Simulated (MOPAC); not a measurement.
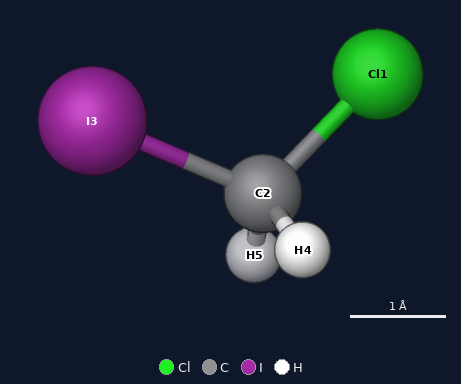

Fig. 1: The starting structure (ball-and-stick view, seen at a tilt; atoms are numbered from 1 in the order of the input). Bond lengths as drawn: C–Cl 1.79 Å, C–H 1.10 Å and C–I 2.02 Å.

# Geometry relaxation of CH$_{2}$ClI (charge +1)

CH$_{2}$ClI, charge +1, multiplicity 2, computed with MNDO, unrestricted (MOPAC 23.2.5).

The geometry was optimised with MNDO.

The input (run.mop)
```
GNORM=0.05 CYCLES=300 DISP CHARGE=1 MNDO AUX(PRECISION=6) THREADS=1


Cl    -1.451708 1     0.163761 1     0.889178 1
C      0.009570 1     0.066012 1    -0.133497 1
I      1.506064 1    -0.981850 1     0.720841 1
H      0.331652 1     1.103264 1    -0.332965 1
H     -0.295291 1    -0.404904 1    -1.084609 1
```

Run on 1 thread of Intel Xeon (Granite Rapids), 64 GiB of memory available, shared host.

Launched with:
```bash
mopac run.mop
```

What the program printed
```
MOPAC v23.2.5
MNDO CALCULATION RESULTS

 *  MNDO       - The MNDO Hamiltonian to be used
 *
 *
 *
 *                 CHARGE ON SYSTEM = +1
 *
 *
 *
 *  THREADS=1  - MULTI-THREADING NOT USED
 *  CYCLES=    - DO A MAXIMUM OF 300 STEPS
 *  GNORM      - EXIT WHEN GRADIENT NORM DROPS BELOW 0.050
 *  AUX        - OUTPUT AUXILIARY INFORMATION
 *  DISP       - PRINT DISPERSION AND HYDROGEN BOND ENERGIES
GNORM=0.05 CYCLES=300 DISP CHARGE=1 MNDO AUX(PRECISION=6) THREADS=1

   ATOM   CHEMICAL          X               Y               Z
  NUMBER   SYMBOL      (ANGSTROMS)     (ANGSTROMS)     (ANGSTROMS)

     1      Cl         -1.45170800  *   0.16376100  *   0.88917800  *
     2       C          0.00957000  *   0.06601200  *  -0.13349700  *
     3       I          1.50606400  *  -0.98185000  *   0.72084100  *
     4       H          0.33165200  *   1.10326400  *  -0.33296500  *
     5       H         -0.29529100  *  -0.40490400  *  -1.08460900  *

          CARTESIAN COORDINATES

    NO.       ATOM           X           Y           Z

     1        Cl         -1.4517      0.1638      0.8892
     2         C          0.0096      0.0660     -0.1335
     3         I          1.5061     -0.9819      0.7208
     4         H          0.3317      1.1033     -0.3330
     5         H         -0.2953     -0.4049     -1.0846

           Empirical Formula: C H2 Cl I  =     5 atoms

      MOLECULAR POINT GROUP   :   Cs

          UHF CALCULATION, NO. OF ALPHA ELECTRONS =   10
                           NO. OF BETA  ELECTRONS =    9

          Geometry optimization using EF

          DIAGONAL MATRIX USED AS START HESSIAN
```

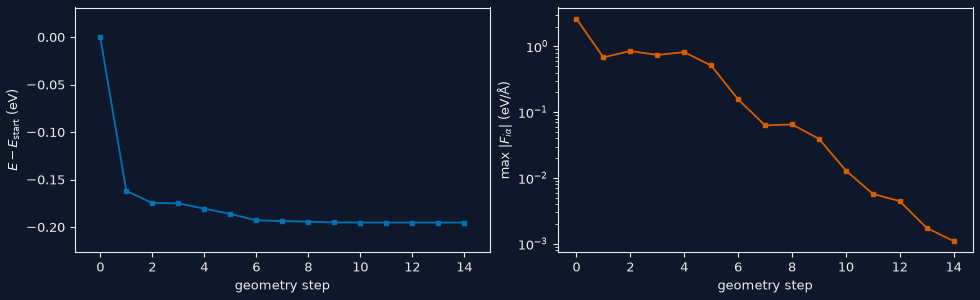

Fig. 2: Progress of the relaxation, step by step (steps are counted from 0).

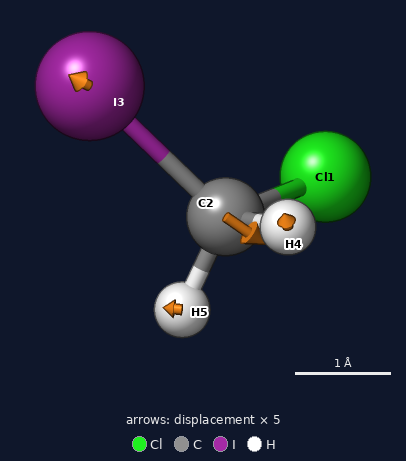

Fig. 3: The starting structure with the displacements as orange arrows, magnified 5 times (ball-and-stick view, seen at a tilt). The two geometries are laid on each other by the best rigid fit. C2 moves most after the best rigid fit: 0.11 Å. By element the largest moves are C 0.11 Å, I 0.06 Å, H 0.04 Å, Cl 0.01 Å. Among the contacts that change: C2–I3 2.017 → 2.180 Å, Cl1–C2 1.786 → 1.735 Å. Among the angles that change: I3–C2–H4 110.4° → 102.2°, Cl1–C2–H4 106.9° → 112.9°, H4–C2–H5 109.0° → 114.2°. After 14 geometry steps the energy has fallen by 0.195 eV. The largest force component goes from 2.6 to 0.0011 eV/Å. (Atoms are counted from 1 in the order of the input.)

```
 CYCLE:     1 TIME:   0.004 TIME LEFT:  2.00D  GRAD.:    80.065 HEAT:  243.5606
 CYCLE:     2 TIME:   0.000 TIME LEFT:  2.00D  GRAD.:    35.176 HEAT:  239.8299
 CYCLE:     3 TIME:   0.004 TIME LEFT:  2.00D  GRAD.:    36.393 HEAT:  239.5343
 CYCLE:     4 TIME:   0.004 TIME LEFT:  2.00D  GRAD.:    30.113 HEAT:  239.5257
 CYCLE:     5 TIME:   0.000 TIME LEFT:  2.00D  GRAD.:    31.644 HEAT:  239.3952
 CYCLE:     6 TIME:   0.004 TIME LEFT:  2.00D  GRAD.:    19.874 HEAT:  239.2698
 CYCLE:     7 TIME:   0.000 TIME LEFT:  2.00D  GRAD.:     5.229 HEAT:  239.1143
 CYCLE:     8 TIME:   0.004 TIME LEFT:  2.00D  GRAD.:     2.745 HEAT:  239.0947
 CYCLE:     9 TIME:   0.000 TIME LEFT:  2.00D  GRAD.:     2.680 HEAT:  239.0809
 CYCLE:    10 TIME:   0.004 TIME LEFT:  2.00D  GRAD.:     1.606 HEAT:  239.0608
 CYCLE:    11 TIME:   0.000 TIME LEFT:  2.00D  GRAD.:     0.522 HEAT:  239.0594
 CYCLE:    12 TIME:   0.004 TIME LEFT:  2.00D  GRAD.:     0.226 HEAT:  239.0592
 CYCLE:    13 TIME:   0.004 TIME LEFT:  2.00D  GRAD.:     0.195 HEAT:  239.0591
 CYCLE:    14 TIME:   0.000 TIME LEFT:  2.00D  GRAD.:     0.094 HEAT:  239.0591
 CYCLE:    15 TIME:   0.004 TIME LEFT:  2.00D  GRAD.:     0.048 HEAT:  239.0590

     GRADIENT =  0.04762 IS LESS THAN CUTOFF =  0.05000

 -------------------------------------------------------------------------------
 GNORM=0.05 CYCLES=300 DISP CHARGE=1 MNDO AUX(PRECISION=6) THREADS=1

     GEOMETRY OPTIMISED USING EIGENVECTOR FOLLOWING (EF).
     SCF FIELD WAS ACHIEVED

                              MNDO CALCULATION

          FINAL HEAT OF FORMATION =        239.05904 KCAL/MOL =    1000.22304 KJ/MOL

          TOTAL ENERGY            =     -19415.95563 KCAL/MOL = ELECTRONIC ENERGY + CORE-CORE REPULSION
          ENERGY OF ATOMS         =      19655.01467 KCAL/MOL
                              SUM =        239.05904 KCAL/MOL
          DISPERSION ENERGY       =          0.00000 KCAL/MOL
                              SUM =        239.05904 KCAL/MOL = FINAL HEAT OF FORMATION

          TOTAL ENERGY            =       -841.95552 EV
          ELECTRONIC ENERGY       =      -1658.10415 EV
          CORE-CORE REPULSION     =        816.14863 EV
          COSMO AREA              =        111.00 SQUARE ANGSTROMS
          COSMO VOLUME            =         98.96 CUBIC ANGSTROMS

          GRADIENT NORM           =          0.04762          =       0.02130 PER ATOM
          IONIZATION POTENTIAL    =         17.736606 EV
          ALPHA SOMO LUMO (EV)    =        -17.969 -7.872
          BETA  SOMO LUMO (EV)    =        -17.737 -9.332
          NO. OF ALPHA ELECTRONS  =         10
          NO. OF BETA  ELECTRONS  =          9
          MOLECULAR WEIGHT        =        176.3843         POINT GROUP:  Cs

          MOLECULAR DIMENSIONS (Angstroms)

            Atom       Atom       Distance
            I     3   Cl     1     3.24828
            I     3    H     4     1.91631
           Cl     1    H     5     1.62086

          SCF CALCULATIONS        =         17

          WALL-CLOCK TIME         =      0.043 SECONDS
          COMPUTATION TIME        =      0.025 SECONDS

   ATOM   CHEMICAL          X               Y               Z
  NUMBER   SYMBOL      (ANGSTROMS)     (ANGSTROMS)     (ANGSTROMS)

     1      Cl         -1.47622161  *   0.17630141  *   0.88466683  *
     2       C         -0.09275540  *   0.12288139  *  -0.16181243  *
     3       I          1.54619106  *  -1.00385432  *   0.73122070  *
     4       H          0.36479104  *   1.11399476  *  -0.31785846  *
     5       H         -0.28007161  *  -0.43941836  *  -1.09168336  *

                             CARTESIAN COORDINATES

   1   Cl       -1.476221612     0.176301406     0.884666829
   2    C       -0.092755397     0.122881392    -0.161812433
   3    I        1.546191057    -1.003854324     0.731220696
   4    H        0.364791043     1.113994764    -0.317858462
   5    H       -0.280071608    -0.439418362    -1.091683363

           Empirical Formula: C H2 Cl I  =     5 atoms

      MOLECULAR POINT GROUP   :   Cs

          ALPHA EIGENVALUES
 -40.30203 -34.37407 -30.69356 -22.63170 -22.06828 -21.06788 -20.24626 -19.11990
 -18.04602 -17.96904  -7.87191  -5.24331  -3.03289  -2.20906

           BETA EIGENVALUES
 -39.51629 -32.80321 -30.55584 -22.36534 -22.06460 -20.72593 -18.47484 -18.06956
 -17.73661  -9.33229  -7.77633  -5.32095  -3.07350  -2.25030

              NET ATOMIC CHARGES AND DIPOLE CONTRIBUTIONS

  ATOM NO.   TYPE          CHARGE      No. of ELECS.   s-Pop       p-Pop
    1         Cl           0.045076        6.9549     1.98590     4.96903
    2          C           0.131923        3.8681     1.28869     2.57938
    3          I           0.581553        6.4184     1.98246     4.43599
    4          H           0.120773        0.8792     0.87923
    5          H           0.120675        0.8793     0.87933
 DIPOLE           X         Y         Z       TOTAL
 POINT-CHG.     0.100     0.944    -1.975     2.191
 HYBRID        -0.294     0.239    -0.234     0.446
 SUM           -0.195     1.183    -2.209     2.514

          ATOMIC ORBITAL ELECTRON POPULATIONS

     Atom    s        px        py        pz
    1 Cl   1.98590   1.36623   1.97108   1.63172
    2  C   1.28869   0.78079   0.92012   0.87847
    3  I   1.98246   1.55102   1.15539   1.72958
    4  H   0.87923
    5  H   0.87933

                    (SZ)    =    0.500000
                    (S**2)  =    0.774666

          ATOMIC ORBITAL SPIN POPULATIONS

    Atom   Total    s     px     py     pz
         Atomic
    1 Cl -0.0175 -0.000 -0.012 -0.006  0.001
    2  C -0.1168 -0.004 -0.043 -0.032 -0.037
    3  I  1.1195  0.002  0.194  0.726  0.197
    4  H  0.0073  0.007
    5  H  0.0074  0.007

 *                    *
 * JOB ENDED NORMALLY *
 *                    *

 TOTAL JOB TIME:             0.05 SECONDS

 == MOPAC DONE ==
```

Trajectory as extended XYZ (Å, eV, eV/Å), 15 frames, from step=0 to step=14
```
5
Properties=species:S:1:pos:R:3:forces:R:3 step=0 energy=10.56179
Cl   -1.4517    0.1638    0.8892    0.7475  -0.1230  -0.3753
C     0.0096    0.0660   -0.1335   -2.6482   1.1542  -0.1048
I     1.5061   -0.9819    0.7208    1.2542  -0.8272   0.6115
H     0.3317    1.1033   -0.3330    0.4062   0.0982   0.0339
H    -0.2953   -0.4049   -1.0846    0.2403  -0.3021  -0.1653
5
Properties=species:S:1:pos:R:3:forces:R:3 step=1 energy=10.40001
Cl   -1.4425    0.1608    0.8854   -0.4371   0.0398   0.3391
C    -0.0607    0.1158   -0.1533   -0.5965  -0.5684  -0.6116
I     1.5221   -0.9943    0.7310    0.3772  -0.1887   0.0992
H     0.3377    1.1065   -0.3399    0.4605   0.6825  -0.0653
H    -0.2935   -0.4225   -1.1010    0.1959   0.0347   0.2387
5
Properties=species:S:1:pos:R:3:forces:R:3 step=2 energy=10.38719
Cl   -1.4503    0.1631    0.8908   -0.0802   0.0147   0.0181
C    -0.0798    0.1188   -0.1802    0.0279   0.8524   0.8130
I     1.5306   -0.9994    0.7351    0.1433  -0.0351  -0.0228
H     0.3489    1.1334   -0.3340    0.0038  -0.3125   0.0260
H    -0.2873   -0.4157   -1.0920   -0.0949  -0.5194  -0.8343
5
Properties=species:S:1:pos:R:3:forces:R:3 step=3 energy=10.38682
Cl   -1.4591    0.1663    0.8936    0.0488   0.0002  -0.1197
C    -0.0891    0.1250   -0.1762    0.0891   0.3543  -0.5887
I     1.5373   -1.0028    0.7366   -0.0303   0.0726  -0.0974
H     0.3563    1.1446   -0.3408   -0.2403  -0.7432   0.1380
H    -0.2854   -0.4296   -1.1325    0.1327   0.3162   0.6678
5
Properties=species:S:1:pos:R:3:forces:R:3 step=4 energy=10.38116
Cl   -1.4586    0.1637    0.8959    0.2586   0.0480  -0.3103
C    -0.0844    0.1375   -0.1882   -0.6472  -0.8207   0.3349
I     1.5361   -1.0028    0.7372    0.0113   0.0651  -0.0945
H     0.3512    1.1189   -0.3352    0.3121   0.5818  -0.1088
H    -0.2860   -0.4318   -1.1174    0.0652   0.1258   0.1787
5
Properties=species:S:1:pos:R:3:forces:R:3 step=5 energy=10.37572
Cl   -1.4530    0.1658    0.8846   -0.5137   0.0468   0.3859
C    -0.0897    0.1244   -0.1645    0.3264   0.1929  -0.1152
I     1.5345   -1.0007    0.7335    0.1179  -0.0272   0.0007
H     0.3522    1.1207   -0.3357    0.0820   0.0107   0.0412
H    -0.2852   -0.4249   -1.0901   -0.0126  -0.2231  -0.3125
5
Properties=species:S:1:pos:R:3:forces:R:3 step=6 energy=10.36898
Cl   -1.4604    0.1673    0.8907   -0.0363   0.0187  -0.0455
C    -0.0899    0.1272   -0.1758    0.0099   0.1101   0.0355
I     1.5381   -1.0026    0.7353    0.0151   0.0310  -0.0658
H     0.3562    1.1278   -0.3335   -0.0137  -0.1573   0.0264
H    -0.2838   -0.4289   -1.1090    0.0251  -0.0025   0.0494
5
Properties=species:S:1:pos:R:3:forces:R:3 step=7 energy=10.36813
Cl   -1.4618    0.1681    0.8894   -0.0632   0.0239  -0.0010
C    -0.0897    0.1277   -0.1728   -0.0320  -0.0357   0.0010
I     1.5386   -1.0026    0.7346    0.0265   0.0217  -0.0469
H     0.3564    1.1230   -0.3326    0.0456  -0.0042   0.0142
H    -0.2833   -0.4305   -1.1047    0.0230  -0.0057   0.0326
5
Properties=species:S:1:pos:R:3:forces:R:3 step=8 energy=10.36753
Cl   -1.4649    0.1698    0.8882   -0.0653   0.0219   0.0110
C    -0.0906    0.1270   -0.1701   -0.0189  -0.0501   0.0101
I     1.5403   -1.0028    0.7338    0.0236   0.0147  -0.0334
H     0.3584    1.1200   -0.3296    0.0484   0.0303   0.0085
H    -0.2821   -0.4324   -1.1008    0.0122  -0.0168   0.0038
5
Properties=species:S:1:pos:R:3:forces:R:3 step=9 energy=10.36666
Cl   -1.4747    0.1753    0.8850   -0.0258   0.0076   0.0159
C    -0.0927    0.1239   -0.1622    0.0117  -0.0371  -0.0106
I     1.5453   -1.0037    0.7314    0.0092  -0.0001   0.0011
H     0.3644    1.1136   -0.3207    0.0151   0.0396   0.0054
H    -0.2789   -0.4387   -1.0917   -0.0101  -0.0100  -0.0117
5
Properties=species:S:1:pos:R:3:forces:R:3 step=10 energy=10.36660
Cl   -1.4757    0.1759    0.8849   -0.0046   0.0029   0.0002
C    -0.0927    0.1232   -0.1619    0.0035  -0.0095   0.0019
I     1.5458   -1.0037    0.7312    0.0059  -0.0019   0.0026
H     0.3649    1.1138   -0.3190    0.0036   0.0130   0.0027
H    -0.2789   -0.4393   -1.0916   -0.0084  -0.0045  -0.0073
5
Properties=species:S:1:pos:R:3:forces:R:3 step=11 energy=10.36659
Cl   -1.4761    0.1762    0.8848    0.0013   0.0004  -0.0035
C    -0.0926    0.1229   -0.1618    0.0016   0.0017  -0.0008
I     1.5459   -1.0038    0.7312    0.0047  -0.0025   0.0025
H     0.3651    1.1139   -0.3182   -0.0019  -0.0009   0.0012
H    -0.2791   -0.4396   -1.0918   -0.0058   0.0013   0.0006
5
Properties=species:S:1:pos:R:3:forces:R:3 step=12 energy=10.36659
Cl   -1.4761    0.1762    0.8848    0.0014   0.0002  -0.0033
C    -0.0926    0.1228   -0.1618    0.0004   0.0023   0.0004
I     1.5460   -1.0038    0.7312    0.0041  -0.0021   0.0018
H     0.3650    1.1140   -0.3180   -0.0015  -0.0019   0.0003
H    -0.2793   -0.4396   -1.0918   -0.0044   0.0015   0.0008
5
Properties=species:S:1:pos:R:3:forces:R:3 step=13 energy=10.36658
Cl   -1.4764    0.1764    0.8846    0.0002  -0.0010   0.0016
C    -0.0928    0.1228   -0.1617   -0.0012   0.0011   0.0001
I     1.5463   -1.0039    0.7312   -0.0008   0.0001  -0.0005
H     0.3648    1.1140   -0.3175    0.0010  -0.0016  -0.0017
H    -0.2803   -0.4395   -1.0916    0.0008   0.0013   0.0005
5
Properties=species:S:1:pos:R:3:forces:R:3 step=14 energy=10.36658
Cl   -1.4762    0.1763    0.8847   -0.0005   0.0004   0.0003
C    -0.0928    0.1229   -0.1618   -0.0005  -0.0006   0.0005
I     1.5462   -1.0039    0.7312    0.0004   0.0002  -0.0006
H     0.3648    1.1140   -0.3179    0.0011  -0.0005  -0.0003
H    -0.2801   -0.4394   -1.0917   -0.0006   0.0006   0.0000
```

Summary

```csv
quantity,value
outcome,converged
total energy,−30.941295 hartree
dispersion energy,0.000000 hartree
heat of formation,239.06 kcal/mol
basis functions,14
largest force,0.001 eV/Å
⟨S²⟩,0.775
peak memory,0.089 GiB
```

Notes

MOPAC's energies along a path are heats of formation.
